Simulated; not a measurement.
Run report: CH3AlOS, molecular dynamics (part 1 of 5)

The run: molecular dynamics of CH3AlOS. Method and program: RKS B3LYP/def2-SVP.

It belongs to a series of runs on one base structure; here: dynamics from the highest image of the converged band. Figures and captions count atoms from 1; the log counts them from 0 in places.

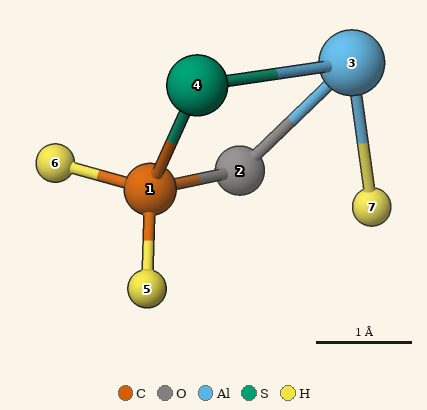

**Figure 1.** The structure as given in the input (ball-and-stick view, seen at a tilt; atoms are numbered from 1 in the order of the input). Sticks mark near contacts.

The input
```yaml
crystal:
  periodic: [false, false, false]
  atoms:
    - { symbol: C, position_ang: [-0.346114, 0.636696, -0.010574] }
    - { symbol: O, position_ang: [0.162945, -0.268102, 0.943021] }
    - { symbol: Al, position_ang: [0.345864, -1.764481, -0.20884] }
    - { symbol: S, position_ang: [-0.615426, -0.314092, -1.615707] }
    - { symbol: H, position_ang: [0.344786, 1.471087, -0.21042] }
    - { symbol: H, position_ang: [-1.297107, 1.049896, 0.36494] }
    - { symbol: H, position_ang: [1.466352, -0.879004, 0.69188] }
basis:
  gaussian: { orbitals: def2-SVP }
hamiltonian:
  xc: b3lyp
md:
  timestep: 0.5
  n_steps: 200
  ensemble: nve
  temperature: 300.0
  initial_velocities: maxwell_boltzmann
  seed: 9481
```

Launched with:
```bash
dft run input.yaml --threads 1 --pin off --max-ram 2048MiB --backend cpu --events-out ev --progress --plain --runs-dir out
```

Output
```
Engine: dft, aarch64-unknown-linux-gnu
Functional definition: B3LYP
  parameter a0 = 0.2
  parameter ax = 0.72
  parameter ac = 0.81
  exchange = (1 - a0 - ax)*slater_x + ax*b88_x + a0*exact_x
  correlation = (1 - ac)*vwn_rpa_c + ac*lyp_c
814 factors; integrals over basis functions are off by at most 3.1e-4 eV
mean field evaluation 1: about -20549.7076 eV, gradient 5.3e1 eV
mean field evaluation 2: about -20491.3783 eV, gradient 1.6e2 eV
mean field evaluation 4: about -20556.4144 eV, gradient 1.1e1 eV
mean field evaluation 8: about -20556.7326 eV, gradient 2.4e-1 eV
mean field evaluation 16: about -20556.7328 eV, gradient 5.5e-5 eV
mean field -20556.73278837 eV, -755.4459961185 hartree, gradient 5.5e-5 eV, S^2 0.000000; 0 other end points of the search recorded, 0 dependent functions left out
the calculation of the forces begins
reference -20556.73300924 eV, -755.4460042354 hartree; 23, 23 occupied and 56, 56 virtual orbitals, 814 factors
md step     0: t =     0.00 fs  T =   300.0 K  F+E_penalty+E_count = -20556.73278837 eV  E_kin = 0.193890 eV  conserved = -20556.53889837 eV  (27 SCF iters)
these checks for a lower state are left out or cut short: starts, cluster_reference, orbital_swaps, neighbouring_geometries, increment
814 factors; integrals over basis functions are off by at most 3.1e-4 eV
mean field -20556.73125082 eV, -755.4459396147 hartree, gradient 7.0e-6 eV, S^2 0.000000; 0 other end points of the search recorded, 0 dependent functions left out
the calculation of the forces begins
reference -20556.73147143 eV, -755.4459477219 hartree; 23, 23 occupied and 56, 56 virtual orbitals, 814 factors
md step     1: t =     0.50 fs  T =   297.6 K  F+E_penalty+E_count = -20556.73125082 eV  E_kin = 0.192359 eV  conserved = -20556.53889180 eV  (32 SCF iters)
[... from here on the SCF iterations and repeated set-up lines of each step are left out, up to the last step ...]
md step     2: t =     1.00 fs  T =   291.6 K  F+E_penalty+E_count = -20556.72730420 eV  E_kin = 0.188440 eV  conserved = -20556.53886453 eV  (32 SCF iters)
md step     3: t =     1.50 fs  T =   282.5 K  F+E_penalty+E_count = -20556.72140316 eV  E_kin = 0.182584 eV  conserved = -20556.53881916 eV  (31 SCF iters)
md step     4: t =     2.00 fs  T =   271.6 K  F+E_penalty+E_count = -20556.71429108 eV  E_kin = 0.175531 eV  conserved = -20556.53876006 eV  (32 SCF iters)
md step     5: t =     2.50 fs  T =   260.3 K  F+E_penalty+E_count = -20556.70693340 eV  E_kin = 0.168242 eV  conserved = -20556.53869183 eV  (32 SCF iters)
md step     6: t =     3.00 fs  T =   250.4 K  F+E_penalty+E_count = -20556.70044196 eV  E_kin = 0.161823 eV  conserved = -20556.53861930 eV  (32 SCF iters)
md step     7: t =     3.50 fs  T =   243.6 K  F+E_penalty+E_count = -20556.69599916 eV  E_kin = 0.157452 eV  conserved = -20556.53854723 eV  (32 SCF iters)
md step     8: t =     4.00 fs  T =   241.9 K  F+E_penalty+E_count = -20556.69478732 eV  E_kin = 0.156308 eV  conserved = -20556.53847888 eV  (33 SCF iters)
md step     9: t =     4.50 fs  T =   246.8 K  F+E_penalty+E_count = -20556.69793041 eV  E_kin = 0.159512 eV  conserved = -20556.53841816 eV  (33 SCF iters)
md step    10: t =     5.00 fs  T =   260.1 K  F+E_penalty+E_count = -20556.70644026 eV  E_kin = 0.168072 eV  conserved = -20556.53836826 eV  (33 SCF iters)
md step    11: t =     5.50 fs  T =   282.9 K  F+E_penalty+E_count = -20556.72117177 eV  E_kin = 0.182840 eV  conserved = -20556.53833210 eV  (33 SCF iters)
md step    12: t =     6.00 fs  T =   316.4 K  F+E_penalty+E_count = -20556.74278544 eV  E_kin = 0.204474 eV  conserved = -20556.53831138 eV  (33 SCF iters)
md step    13: t =     6.50 fs  T =   361.2 K  F+E_penalty+E_count = -20556.77172307 eV  E_kin = 0.233416 eV  conserved = -20556.53830730 eV  (33 SCF iters)
md step    14: t =     7.00 fs  T =   417.6 K  F+E_penalty+E_count = -20556.80819589 eV  E_kin = 0.269876 eV  conserved = -20556.53832002 eV  (33 SCF iters)
md step    15: t =     7.50 fs  T =   485.6 K  F+E_penalty+E_count = -20556.85218844 eV  E_kin = 0.313840 eV  conserved = -20556.53834869 eV  (33 SCF iters)
md step    16: t =     8.00 fs  T =   564.9 K  F+E_penalty+E_count = -20556.90347657 eV  E_kin = 0.365085 eV  conserved = -20556.53839145 eV  (31 SCF iters)
md step    17: t =     8.50 fs  T =   654.8 K  F+E_penalty+E_count = -20556.96165899 eV  E_kin = 0.423213 eV  conserved = -20556.53844566 eV  (33 SCF iters)
md step    18: t =     9.00 fs  T =   754.6 K  F+E_penalty+E_count = -20557.02619812 eV  E_kin = 0.487689 eV  conserved = -20556.53850884 eV  (33 SCF iters)
md step    19: t =     9.50 fs  T =   863.2 K  F+E_penalty+E_count = -20557.09645989 eV  E_kin = 0.557881 eV  conserved = -20556.53857856 eV  (33 SCF iters)
md step    20: t =    10.00 fs  T =   979.6 K  F+E_penalty+E_count = -20557.17175013 eV  E_kin = 0.633097 eV  conserved = -20556.53865270 eV  (33 SCF iters)
md step    21: t =    10.50 fs  T =  1102.6 K  F+E_penalty+E_count = -20557.25134495 eV  E_kin = 0.712615 eV  conserved = -20556.53872992 eV  (33 SCF iters)
md step    22: t =    11.00 fs  T =  1231.2 K  F+E_penalty+E_count = -20557.33450931 eV  E_kin = 0.795700 eV  conserved = -20556.53880913 eV  (33 SCF iters)
md step    23: t =    11.50 fs  T =  1364.1 K  F+E_penalty+E_count = -20557.42050674 eV  E_kin = 0.881617 eV  conserved = -20556.53888947 eV  (33 SCF iters)
md step    24: t =    12.00 fs  T =  1500.3 K  F+E_penalty+E_count = -20557.50860550 eV  E_kin = 0.969635 eV  conserved = -20556.53897056 eV  (33 SCF iters)
md step    25: t =    12.50 fs  T =  1638.6 K  F+E_penalty+E_count = -20557.59808089 eV  E_kin = 1.059030 eV  conserved = -20556.53905128 eV  (33 SCF iters)
md step    26: t =    13.00 fs  T =  1778.0 K  F+E_penalty+E_count = -20557.68822239 eV  E_kin = 1.149092 eV  conserved = -20556.53913001 eV  (33 SCF iters)
md step    27: t =    13.50 fs  T =  1917.3 K  F+E_penalty+E_count = -20557.77834715 eV  E_kin = 1.239142 eV  conserved = -20556.53920529 eV  (33 SCF iters)
md step    28: t =    14.00 fs  T =  2055.6 K  F+E_penalty+E_count = -20557.86781505 eV  E_kin = 1.328539 eV  conserved = -20556.53927592 eV  (31 SCF iters)
md step    29: t =    14.50 fs  T =  2192.0 K  F+E_penalty+E_count = -20557.95604349 eV  E_kin = 1.416703 eV  conserved = -20556.53934063 eV  (31 SCF iters)
md step    30: t =    15.00 fs  T =  2325.7 K  F+E_penalty+E_count = -20558.04252073 eV  E_kin = 1.503122 eV  conserved = -20556.53939854 eV  (31 SCF iters)
md step    31: t =    15.50 fs  T =  2456.1 K  F+E_penalty+E_count = -20558.12681430 eV  E_kin = 1.587364 eV  conserved = -20556.53945015 eV  (31 SCF iters)
md step    32: t =    16.00 fs  T =  2582.5 K  F+E_penalty+E_count = -20558.20856734 eV  E_kin = 1.669071 eV  conserved = -20556.53949613 eV  (31 SCF iters)
md step    33: t =    16.50 fs  T =  2704.5 K  F+E_penalty+E_count = -20558.28748641 eV  E_kin = 1.747949 eV  conserved = -20556.53953740 eV  (31 SCF iters)
md step    34: t =    17.00 fs  T =  2821.8 K  F+E_penalty+E_count = -20558.36332246 eV  E_kin = 1.823747 eV  conserved = -20556.53957590 eV  (31 SCF iters)
md step    35: t =    17.50 fs  T =  2934.0 K  F+E_penalty+E_count = -20558.43584179 eV  E_kin = 1.896228 eV  conserved = -20556.53961358 eV  (30 SCF iters)
md step    36: t =    18.00 fs  T =  3040.6 K  F+E_penalty+E_count = -20558.50479477 eV  E_kin = 1.965143 eV  conserved = -20556.53965178 eV  (29 SCF iters)
md step    37: t =    18.50 fs  T =  3141.3 K  F+E_penalty+E_count = -20558.56989429 eV  E_kin = 2.030203 eV  conserved = -20556.53969110 eV  (31 SCF iters)
md step    38: t =    19.00 fs  T =  3235.5 K  F+E_penalty+E_count = -20558.63080669 eV  E_kin = 2.091075 eV  conserved = -20556.53973188 eV  (31 SCF iters)
md step    39: t =    19.50 fs  T =  3322.6 K  F+E_penalty+E_count = -20558.68715239 eV  E_kin = 2.147380 eV  conserved = -20556.53977245 eV  (30 SCF iters)
md step    40: t =    20.00 fs  T =  3402.0 K  F+E_penalty+E_count = -20558.73852797 eV  E_kin = 2.198717 eV  conserved = -20556.53981050 eV  (30 SCF iters)
md step    41: t =    20.50 fs  T =  3473.2 K  F+E_penalty+E_count = -20558.78454140 eV  E_kin = 2.244698 eV  conserved = -20556.53984382 eV  (30 SCF iters)
md step    42: t =    21.00 fs  T =  3535.5 K  F+E_penalty+E_count = -20558.82485097 eV  E_kin = 2.284981 eV  conserved = -20556.53986970 eV  (30 SCF iters)
md step    43: t =    21.50 fs  T =  3588.6 K  F+E_penalty+E_count = -20558.85920417 eV  E_kin = 2.319317 eV  conserved = -20556.53988716 eV  (30 SCF iters)
md step    44: t =    22.00 fs  T =  3632.3 K  F+E_penalty+E_count = -20558.88745874 eV  E_kin = 2.347563 eV  conserved = -20556.53989607 eV  (30 SCF iters)
md step    45: t =    22.50 fs  T =  3666.5 K  F+E_penalty+E_count = -20558.90958656 eV  E_kin = 2.369690 eV  conserved = -20556.53989678 eV  (30 SCF iters)
md step    46: t =    23.00 fs  T =  3691.4 K  F+E_penalty+E_count = -20558.92566017 eV  E_kin = 2.385767 eV  conserved = -20556.53989273 eV  (30 SCF iters)
md step    47: t =    23.50 fs  T =  3707.1 K  F+E_penalty+E_count = -20558.93581493 eV  E_kin = 2.395929 eV  conserved = -20556.53988551 eV  (30 SCF iters)
md step    48: t =    24.00 fs  T =  3714.0 K  F+E_penalty+E_count = -20558.94021509 eV  E_kin = 2.400337 eV  conserved = -20556.53987786 eV  (30 SCF iters)
md step    49: t =    24.50 fs  T =  3712.1 K  F+E_penalty+E_count = -20558.93901923 eV  E_kin = 2.399149 eV  conserved = -20556.53987064 eV  (30 SCF iters)
md step    50: t =    25.00 fs  T =  3701.8 K  F+E_penalty+E_count = -20558.93236670 eV  E_kin = 2.392503 eV  conserved = -20556.53986338 eV  (30 SCF iters)
md step    51: t =    25.50 fs  T =  3683.3 K  F+E_penalty+E_count = -20558.92038397 eV  E_kin = 2.380528 eV  conserved = -20556.53985569 eV  (29 SCF iters)
md step    52: t =    26.00 fs  T =  3656.7 K  F+E_penalty+E_count = -20558.90320045 eV  E_kin = 2.363356 eV  conserved = -20556.53984458 eV  (30 SCF iters)
md step    53: t =    26.50 fs  T =  3622.4 K  F+E_penalty+E_count = -20558.88097931 eV  E_kin = 2.341150 eV  conserved = -20556.53982906 eV  (30 SCF iters)
md step    54: t =    27.00 fs  T =  3580.6 K  F+E_penalty+E_count = -20558.85393815 eV  E_kin = 2.314130 eV  conserved = -20556.53980815 eV  (30 SCF iters)
md step    55: t =    27.50 fs  T =  3531.8 K  F+E_penalty+E_count = -20558.82236084 eV  E_kin = 2.282579 eV  conserved = -20556.53978209 eV  (30 SCF iters)
md step    56: t =    28.00 fs  T =  3476.5 K  F+E_penalty+E_count = -20558.78659159 eV  E_kin = 2.246840 eV  conserved = -20556.53975207 eV  (26 SCF iters)
md step    57: t =    28.50 fs  T =  3415.3 K  F+E_penalty+E_count = -20558.74701475 eV  E_kin = 2.207295 eV  conserved = -20556.53971954 eV  (29 SCF iters)
md step    58: t =    29.00 fs  T =  3348.8 K  F+E_penalty+E_count = -20558.70402743 eV  E_kin = 2.164341 eV  conserved = -20556.53968650 eV  (29 SCF iters)
md step    59: t =    29.50 fs  T =  3277.7 K  F+E_penalty+E_count = -20558.65801025 eV  E_kin = 2.118357 eV  conserved = -20556.53965349 eV  (29 SCF iters)
md step    60: t =    30.00 fs  T =  3202.4 K  F+E_penalty+E_count = -20558.60931018 eV  E_kin = 2.069689 eV  conserved = -20556.53962077 eV  (29 SCF iters)
md step    61: t =    30.50 fs  T =  3123.4 K  F+E_penalty+E_count = -20558.55823563 eV  E_kin = 2.018648 eV  conserved = -20556.53958785 eV  (29 SCF iters)
md step    62: t =    31.00 fs  T =  3041.2 K  F+E_penalty+E_count = -20558.50506574 eV  E_kin = 1.965512 eV  conserved = -20556.53955338 eV  (29 SCF iters)
md step    63: t =    31.50 fs  T =  2956.1 K  F+E_penalty+E_count = -20558.45007137 eV  E_kin = 1.910556 eV  conserved = -20556.53951547 eV  (29 SCF iters)
md step    64: t =    32.00 fs  T =  2868.7 K  F+E_penalty+E_count = -20558.39354276 eV  E_kin = 1.854070 eV  conserved = -20556.53947242 eV  (29 SCF iters)
md step    65: t =    32.50 fs  T =  2779.5 K  F+E_penalty+E_count = -20558.33581616 eV  E_kin = 1.796393 eV  conserved = -20556.53942362 eV  (29 SCF iters)
md step    66: t =    33.00 fs  T =  2689.0 K  F+E_penalty+E_count = -20558.27728709 eV  E_kin = 1.737918 eV  conserved = -20556.53936929 eV  (29 SCF iters)
md step    67: t =    33.50 fs  T =  2598.0 K  F+E_penalty+E_count = -20558.21840635 eV  E_kin = 1.679095 eV  conserved = -20556.53931126 eV  (29 SCF iters)
md step    68: t =    34.00 fs  T =  2507.2 K  F+E_penalty+E_count = -20558.15966004 eV  E_kin = 1.620409 eV  conserved = -20556.53925085 eV  (29 SCF iters)
md step    69: t =    34.50 fs  T =  2417.4 K  F+E_penalty+E_count = -20558.10155003 eV  E_kin = 1.562361 eV  conserved = -20556.53918936 eV  (29 SCF iters)
md step    70: t =    35.00 fs  T =  2329.3 K  F+E_penalty+E_count = -20558.04457256 eV  E_kin = 1.505443 eV  conserved = -20556.53912915 eV  (29 SCF iters)
md step    71: t =    35.50 fs  T =  2243.7 K  F+E_penalty+E_count = -20557.98919563 eV  E_kin = 1.450125 eV  conserved = -20556.53907081 eV  (29 SCF iters)
md step    72: t =    36.00 fs  T =  2161.3 K  F+E_penalty+E_count = -20557.93585597 eV  E_kin = 1.396842 eV  conserved = -20556.53901400 eV  (29 SCF iters)
md step    73: t =    36.50 fs  T =  2082.6 K  F+E_penalty+E_count = -20557.88497357 eV  E_kin = 1.346015 eV  conserved = -20556.53895859 eV  (30 SCF iters)
md step    74: t =    37.00 fs  T =  2008.5 K  F+E_penalty+E_count = -20557.83696599 eV  E_kin = 1.298062 eV  conserved = -20556.53890427 eV  (29 SCF iters)
md step    75: t =    37.50 fs  T =  1939.3 K  F+E_penalty+E_count = -20557.79225168 eV  E_kin = 1.253399 eV  conserved = -20556.53885269 eV  (30 SCF iters)
md step    76: t =    38.00 fs  T =  1876.0 K  F+E_penalty+E_count = -20557.75123951 eV  E_kin = 1.212432 eV  conserved = -20556.53880707 eV  (30 SCF iters)
md step    77: t =    38.50 fs  T =  1818.9 K  F+E_penalty+E_count = -20557.71429949 eV  E_kin = 1.175531 eV  conserved = -20556.53876897 eV  (31 SCF iters)
md step    78: t =    39.00 fs  T =  1768.5 K  F+E_penalty+E_count = -20557.68172284 eV  E_kin = 1.142980 eV  conserved = -20556.53874259 eV  (31 SCF iters)
md step    79: t =    39.50 fs  T =  1725.1 K  F+E_penalty+E_count = -20557.65366527 eV  E_kin = 1.114934 eV  conserved = -20556.53873159 eV  (31 SCF iters)
md step    80: t =    40.00 fs  T =  1688.6 K  F+E_penalty+E_count = -20557.63009826 eV  E_kin = 1.091361 eV  conserved = -20556.53873739 eV  (31 SCF iters)
md step    81: t =    40.50 fs  T =  1658.7 K  F+E_penalty+E_count = -20557.61078220 eV  E_kin = 1.072022 eV  conserved = -20556.53876037 eV  (31 SCF iters)
md step    82: t =    41.00 fs  T =  1634.6 K  F+E_penalty+E_count = -20557.59526082 eV  E_kin = 1.056463 eV  conserved = -20556.53879808 eV  (32 SCF iters)
md step    83: t =    41.50 fs  T =  1615.4 K  F+E_penalty+E_count = -20557.58289045 eV  E_kin = 1.044044 eV  conserved = -20556.53884631 eV  (31 SCF iters)
md step    84: t =    42.00 fs  T =  1599.9 K  F+E_penalty+E_count = -20557.57289641 eV  E_kin = 1.033996 eV  conserved = -20556.53889999 eV  (31 SCF iters)
md step    85: t =    42.50 fs  T =  1586.7 K  F+E_penalty+E_count = -20557.56444741 eV  E_kin = 1.025494 eV  conserved = -20556.53895300 eV  (32 SCF iters)
md step    86: t =    43.00 fs  T =  1574.7 K  F+E_penalty+E_count = -20557.55674215 eV  E_kin = 1.017742 eV  conserved = -20556.53899989 eV  (31 SCF iters)
md step    87: t =    43.50 fs  T =  1562.8 K  F+E_penalty+E_count = -20557.54908787 eV  E_kin = 1.010052 eV  conserved = -20556.53903611 eV  (32 SCF iters)
md step    88: t =    44.00 fs  T =  1550.2 K  F+E_penalty+E_count = -20557.54096316 eV  E_kin = 1.001903 eV  conserved = -20556.53905968 eV  (29 SCF iters)
md step    89: t =    44.50 fs  T =  1536.4 K  F+E_penalty+E_count = -20557.53205534 eV  E_kin = 0.992986 eV  conserved = -20556.53906926 eV  (30 SCF iters)
md step    90: t =    45.00 fs  T =  1521.3 K  F+E_penalty+E_count = -20557.52227541 eV  E_kin = 0.983210 eV  conserved = -20556.53906547 eV  (30 SCF iters)
md step    91: t =    45.50 fs  T =  1505.0 K  F+E_penalty+E_count = -20557.51174941 eV  E_kin = 0.972700 eV  conserved = -20556.53904953 eV  (30 SCF iters)
md step    92: t =    46.00 fs  T =  1488.1 K  F+E_penalty+E_count = -20557.50079919 eV  E_kin = 0.961776 eV  conserved = -20556.53902291 eV  (30 SCF iters)
md step    93: t =    46.50 fs  T =  1471.3 K  F+E_penalty+E_count = -20557.48991816 eV  E_kin = 0.950931 eV  conserved = -20556.53898718 eV  (30 SCF iters)
md step    94: t =    47.00 fs  T =  1455.7 K  F+E_penalty+E_count = -20557.47974521 eV  E_kin = 0.940801 eV  conserved = -20556.53894404 eV  (30 SCF iters)
md step    95: t =    47.50 fs  T =  1442.3 K  F+E_penalty+E_count = -20557.47103825 eV  E_kin = 0.932143 eV  conserved = -20556.53889510 eV  (29 SCF iters)
md step    96: t =    48.00 fs  T =  1432.5 K  F+E_penalty+E_count = -20557.46464629 eV  E_kin = 0.925804 eV  conserved = -20556.53884207 eV  (29 SCF iters)
md step    97: t =    48.50 fs  T =  1427.6 K  F+E_penalty+E_count = -20557.46147728 eV  E_kin = 0.922689 eV  conserved = -20556.53878789 eV  (30 SCF iters)
md step    98: t =    49.00 fs  T =  1429.2 K  F+E_penalty+E_count = -20557.46245742 eV  E_kin = 0.923722 eV  conserved = -20556.53873498 eV  (30 SCF iters)
md step    99: t =    49.50 fs  T =  1438.7 K  F+E_penalty+E_count = -20557.46848887 eV  E_kin = 0.929803 eV  conserved = -20556.53868637 eV  (30 SCF iters)
md step   100: t =    50.00 fs  T =  1457.2 K  F+E_penalty+E_count = -20557.48040277 eV  E_kin = 0.941758 eV  conserved = -20556.53864445 eV  (30 SCF iters)
md step   101: t =    50.50 fs  T =  1485.8 K  F+E_penalty+E_count = -20557.49891549 eV  E_kin = 0.960304 eV  conserved = -20556.53861180 eV  (30 SCF iters)
md step   102: t =    51.00 fs  T =  1525.6 K  F+E_penalty+E_count = -20557.52458931 eV  E_kin = 0.985999 eV  conserved = -20556.53859019 eV  (30 SCF iters)
md step   103: t =    51.50 fs  T =  1577.0 K  F+E_penalty+E_count = -20557.55780453 eV  E_kin = 1.019224 eV  conserved = -20556.53858037 eV  (30 SCF iters)
md step   104: t =    52.00 fs  T =  1640.4 K  F+E_penalty+E_count = -20557.59874595 eV  E_kin = 1.060164 eV  conserved = -20556.53858234 eV  (33 SCF iters)
md step   105: t =    52.50 fs  T =  1715.6 K  F+E_penalty+E_count = -20557.64740204 eV  E_kin = 1.108807 eV  conserved = -20556.53859540 eV  (33 SCF iters)
md step   106: t =    53.00 fs  T =  1802.5 K  F+E_penalty+E_count = -20557.70357520 eV  E_kin = 1.164957 eV  conserved = -20556.53861839 eV  (33 SCF iters)
md step   107: t =    53.50 fs  T =  1900.4 K  F+E_penalty+E_count = -20557.76689959 eV  E_kin = 1.228250 eV  conserved = -20556.53865006 eV  (32 SCF iters)
md step   108: t =    54.00 fs  T =  2008.6 K  F+E_penalty+E_count = -20557.83685996 eV  E_kin = 1.298170 eV  conserved = -20556.53869019 eV  (32 SCF iters)
md step   109: t =    54.50 fs  T =  2126.0 K  F+E_penalty+E_count = -20557.91280390 eV  E_kin = 1.374066 eV  conserved = -20556.53873806 eV  (31 SCF iters)
md step   110: t =    55.00 fs  T =  2251.5 K  F+E_penalty+E_count = -20557.99395321 eV  E_kin = 1.455159 eV  conserved = -20556.53879382 eV  (30 SCF iters)
md step   111: t =    55.50 fs  T =  2383.6 K  F+E_penalty+E_count = -20558.07940738 eV  E_kin = 1.540549 eV  conserved = -20556.53885807 eV  (31 SCF iters)
md step   112: t =    56.00 fs  T =  2520.8 K  F+E_penalty+E_count = -20558.16814216 eV  E_kin = 1.629211 eV  conserved = -20556.53893149 eV  (31 SCF iters)
md step   113: t =    56.50 fs  T =  2661.3 K  F+E_penalty+E_count = -20558.25900931 eV  E_kin = 1.719994 eV  conserved = -20556.53901507 eV  (28 SCF iters)
```

The B3LYP/def2-SVP dynamics run behind this (7 atoms in its input) took 17 min on one thread of Arm Neoverse N1, with a peak memory of 0.16 GiB. The host was shared, so the time is rough. The program was a development build.
